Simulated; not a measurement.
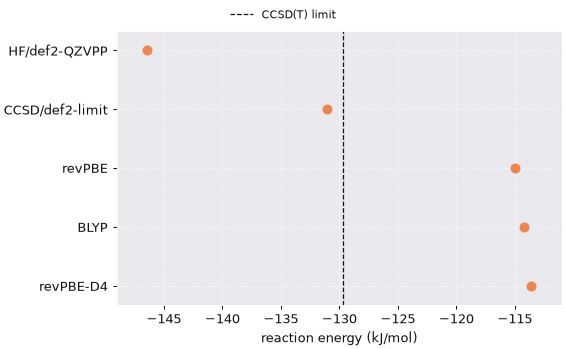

Electronic reaction energy of C₂H₇BZn (C[B](C)[ZnH]) + BH₃S (BS) → ZnBH₃S (B[S][ZnH]) + C₂H₇B (CBC) (SMILES in brackets) at several levels (functionals in def2-TZVPP unless a basis is named), isolated molecules at PBE0-D4 triple-zeta geometries, minima by their frequencies, no zero-point or thermal terms. The line is frozen-core CCSD(T) at the basis limit (MP2 extrapolated from triple and quadruple zeta, plus CCSD(T) less MP2 in a smaller set). Choice of cores on heavy atoms: Zn/Cu 3s3p. No dispersion term is added to revPBE and BLYP. The limit lies 4.1 kJ/mol from CCSD(T)/def2-TZVPP, so the line itself is uncertain by a part of that.

### Which level comes closest to the line (CCSD(T) limit), and which misses most?

Closest CCSD/def2-limit (−131.1 kJ/mol), against −129.7 kJ/mol; farthest HF/def2-QZVPP (−146.4 kJ/mol).

### Give the values.

| level | kJ/mol | less CCSD(T) limit |
| --- | --- | --- |
| HF/def2-QZVPP | −146.4 | −16.7 |
| CCSD/def2-limit | −131.1 | −1.4 |
| revPBE | −115.0 | 14.7 |
| BLYP | −114.3 | 15.5 |
| revPBE-D4 | −113.6 | 16.1 |
| CCSD(T) limit | −129.7 | 0.0 |

Note: no scalar relativity up to krypton.
